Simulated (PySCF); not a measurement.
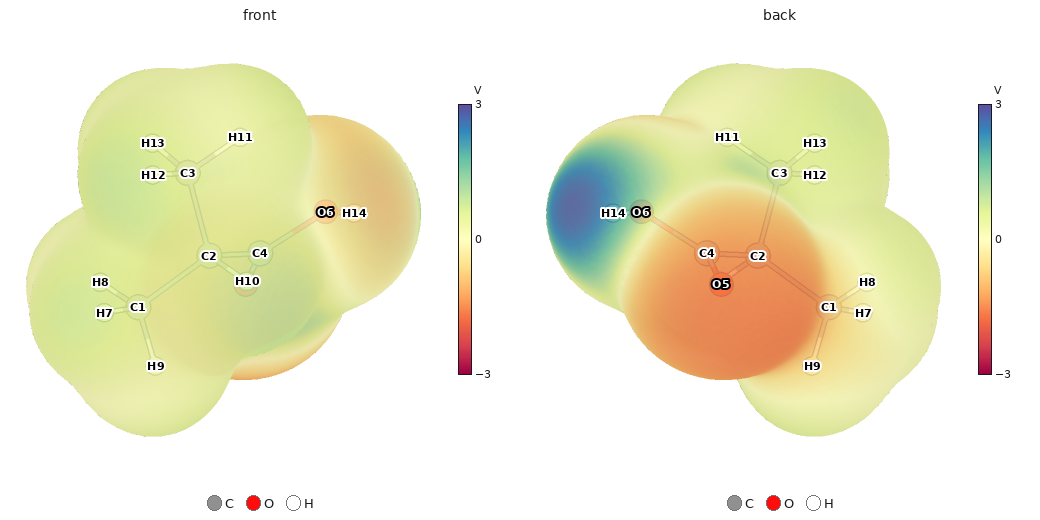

C₄H₈O₂ (isobutyric acid). The electrostatic potential painted on the density surface at 0.002 e/bohr³, seen from the front and from behind; red is negative and blue positive.

Geometry: PBE0-D3(BJ)/def2-SVP.

All numbers below come from PySCF, wB97X-D/def2-SVPD, SCF density, gas phase.

```yaml
atoms:
  - { symbol: C, position_ang: [-0.5284, 1.4524, 0.2488] }
  - { symbol: C, position_ang: [-0.2588, 0.1206, -0.4302] }
  - { symbol: C, position_ang: [-0.8820, -1.0609, 0.3152] }
  - { symbol: C, position_ang: [1.2265, -0.0911, -0.6209] }
  - { symbol: O, position_ang: [2.0971, 0.6463, -0.2394] }
  - { symbol: O, position_ang: [1.4923, -1.2257, -1.2866] }
  - { symbol: H, position_ang: [-1.6103, 1.6406, 0.3092] }
  - { symbol: H, position_ang: [-0.1183, 1.4579, 1.2700] }
  - { symbol: H, position_ang: [-0.0576, 2.2824, -0.2959] }
  - { symbol: H, position_ang: [-0.6837, 0.1322, -1.4507] }
  - { symbol: H, position_ang: [-0.7074, -2.0071, -0.2149] }
  - { symbol: H, position_ang: [-1.9677, -0.9154, 0.4161] }
  - { symbol: H, position_ang: [-0.4597, -1.1505, 1.3286] }
  - { symbol: H, position_ang: [2.4578, -1.2816, -1.3542] }
```

Question: Describe the electrostatic potential map.

Answer: The most negative region (about −1.7 V, or −39 kcal/mol for a unit charge) lies over O5, the most positive (about +2.7 V, or +62 kcal/mol for a unit charge) over H14. O5 is a likely acceptor of a hydrogen bond.

Question: How polar is the molecule by this calculation?

Answer: Its dipole moment is 1.80 D.

The TDDFT wB97X-D/def2-SVPD run behind this (14 atoms in its input) took 65 s of wall time on one thread of Intel Xeon Platinum 8488C, with a peak memory of 0.93 GiB. The host was shared, so the time is rough.
